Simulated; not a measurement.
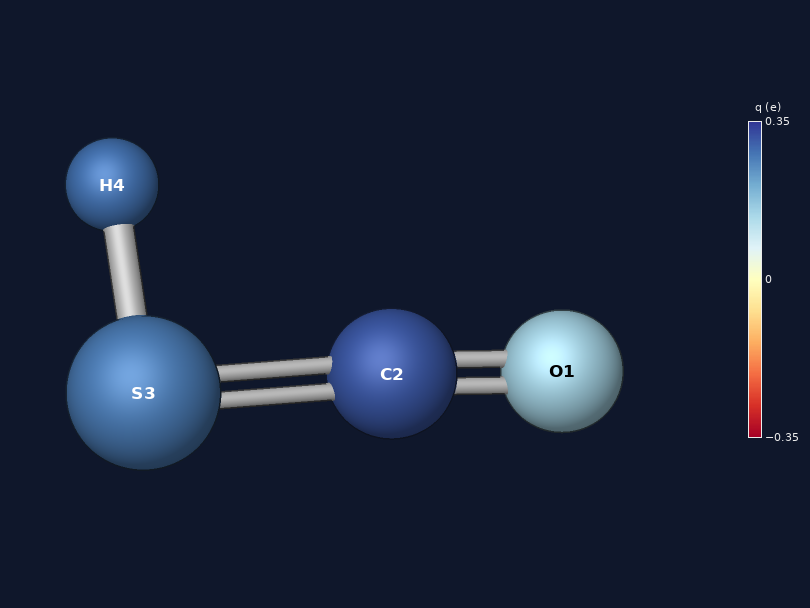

Atoms are coloured by their Mulliken charges. State: charge +1, singlet. The computed structure is the end point of a PBE0-D4/def2-TZVP optimisation. No frequency run is at hand to confirm it as a minimum. Properties computed with RKS PBE0-D4/def2-TZVP.

List the Mulliken charges.

```json
{"atom": "O1", "value (e)": "0.14"}
{"atom": "C2", "value (e)": "0.31"}
{"atom": "S3", "value (e)": "0.27"}
{"atom": "H4", "value (e)": "0.28"}
```

Mulliken values depend strongly on the basis set and can even reverse the polarity of a bond.

The PBE0-D4/def2-TZVP relaxation behind this (4 atoms in its input) took 8.5 s (wall time) on 2 threads of Arm Neoverse V2. The host was shared, so the time is rough. The program was a development build.
